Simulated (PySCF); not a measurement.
NMR shielding calculation, with input and output: C3H6BNSi

C3H6BNSi, computed with GIAO mPW1PW91/pcSseg-1 NMR shielding, non-relativistic, gas phase (PySCF 2.14.0).

The geometry comes from this level: PBE0-D3(BJ)/def2-SVP. Figures and captions count atoms from 1; the log counts them from 0 in places.

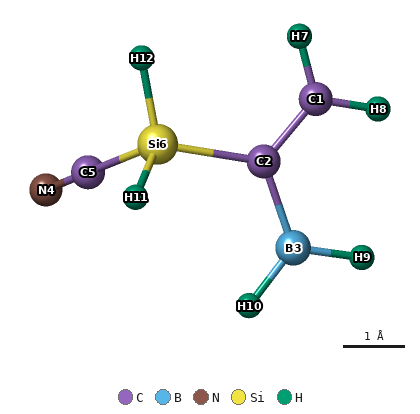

*The structure as given in the input (ball-and-stick view, seen at a tilt; atoms are numbered from 1 in the order of the input).*

Bond lengths as drawn: B–C 1.55 Å, B–H 1.21 Å, C–C 1.35 Å, C–H 1.10 Å, C–N 1.16 Å, C–Si 1.86 to 1.87 Å and H–Si 1.49 Å.

Input
```
{"job": {"kind": "nmr", "xc": "mPW1PW91", "basis": "pcSseg-1", "pop": false}, "charge": 0, "multiplicity": 1}
C     -0.295388    -1.731840    -3.015826
C     -0.315344    -0.806604    -2.031181
B     -0.924331    -1.187537    -0.655347
N     -1.912135     2.874352    -2.076110
C     -1.026588     2.131122    -2.169952
Si     0.372346     0.908035    -2.317729
H      0.114132    -1.539626    -4.016525
H     -0.698853    -2.738908    -2.849772
H     -1.373132    -2.299798    -0.493677
H     -0.953212    -0.398687     0.260830
H      1.367527     1.296233    -1.279989
H      0.944707     1.069325    -3.684656
```

The first line tells a small driver script what to run in PySCF; the rest is the geometry in Å.

Run on 1 CPU thread, shared host.

Launched with:
```bash
OMP_NUM_THREADS=1 python <driver script> task.json out
```

Output
```
coarse grid: 10752 points
cycle   1  E = -486.8093569884  dE =  3.413e-01  |g| = 4.198e-01  |ddm| = 3.089e+00
cycle   2  E = -486.7026625586  dE =  1.067e-01  |g| = 8.050e-01  |ddm| = 8.495e-01
cycle   3  E = -486.8530760798  dE = -1.504e-01  |g| = 1.442e-01  |ddm| = 5.308e-01
cycle   4  E = -486.8572534569  dE = -4.177e-03  |g| = 5.087e-02  |ddm| = 1.246e-01
cycle   5  E = -486.8577694637  dE = -5.160e-04  |g| = 2.174e-02  |ddm| = 4.746e-02
cycle   6  E = -486.8578908226  dE = -1.214e-04  |g| = 3.198e-03  |ddm| = 1.855e-02
cycle   7  E = -486.8578939347  dE = -3.112e-06  |g| = 1.002e-03  |ddm| = 4.285e-03
final grid: 99984 points
cycle   8  E = -486.8914715543  dE = -1.630e-05  |g| = 4.394e-03  |ddm| = 1.775e-02
cycle   9  E = -486.8914682158  dE =  3.338e-06  |g| = 5.755e-03  |ddm| = 8.793e-03
cycle  10  E = -486.8914765739  dE = -8.358e-06  |g| = 1.479e-03  |ddm| = 4.858e-03
cycle  11  E = -486.8914770618  dE = -4.878e-07  |g| = 2.592e-04  |ddm| = 9.627e-04
cycle  12  E = -486.8914770759  dE = -1.415e-08  |g| = 8.381e-05  |ddm| = 2.394e-04
cycle  13  E = -486.8914770775  dE = -1.605e-09  |g| = 4.064e-05  |ddm| = 1.029e-04
cycle  14  E = -486.8914770780  dE = -4.150e-10  |g| = 7.547e-06  |ddm| = 3.066e-05
```

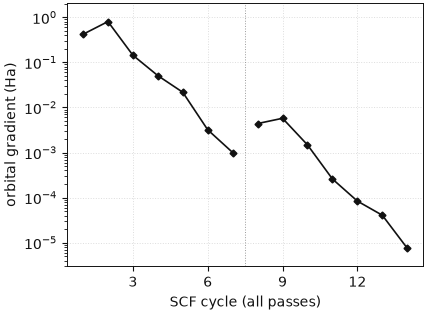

*Convergence of the self-consistent field: orbital gradient against the SCF cycle. The dotted line marks the change from a coarse to the final integration grid.*

The first 7 cycles use a coarse grid, the final grid takes over at cycle 8, and the field converges after 14 cycles in all.

```
converged SCF energy = -486.8914770780

GIAO shielding tensors (ppm)
atom      isotropic    diamagn.    paramagn.     s11        s22        s33       span
  0 C        2.570     250.321    -247.751   -118.921    -12.044    138.675    257.596
  1 C       33.118     263.448    -230.330    -78.694    -17.775    195.824    274.519
  2 B       25.334     196.049    -170.714    -29.256    -12.038    117.296    146.553
  3 N     -108.042     336.757    -444.799   -313.447   -303.901    293.222    606.669
  4 C       59.000     262.531    -203.531    -57.271    -53.806    288.077    345.348
  5 Si     415.265     879.941    -464.676    361.725    426.044    458.024     96.298
  6 H       23.636      27.383      -3.747     19.240     23.616     28.052      8.813
  7 H       23.823      28.756      -4.933     20.578     24.024     26.867      6.290
  8 H       24.295      31.766      -7.472     19.372     26.598     26.915      7.543
  9 H       24.155      32.305      -8.150     18.683     26.010     27.771      9.088
 10 H       26.553      29.306      -2.753     23.960     24.760     30.939      6.979
 11 H       26.821      27.227      -0.407     23.947     25.507     31.008      7.060
```

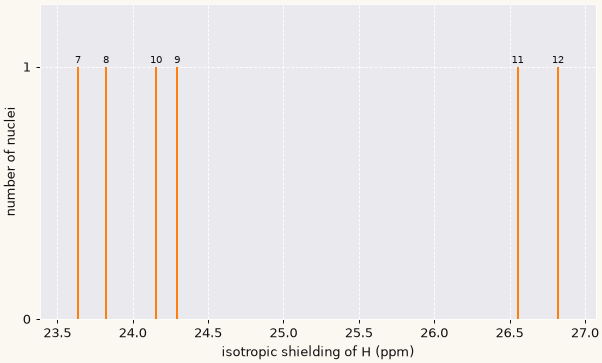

*Isotropic shieldings of the hydrogen nuclei in this fixed geometry, labelled by atom number; shielding grows to the right, so chemical shift grows to the left.*

The least shielded is H7 (23.6 ppm), the most shielded H12 (26.8 ppm).

Key numbers

```csv
quantity,value
outcome,converged
total energy,−486.891477 hartree
HOMO,−9.03 eV
LUMO,−2.70 eV
dipole moment,4.57 D
"isotropic shielding, C",2.6 to 59.0 ppm
"isotropic shielding, B",25.3 ppm
"isotropic shielding, N",−108.0 ppm
"isotropic shielding, Si",415.3 ppm
"isotropic shielding, H",23.6 to 26.8 ppm
wall time,16 s
peak memory,0.7 GiB
```

Hardware: one thread of Arm Neoverse V1. The machine was shared with other jobs.
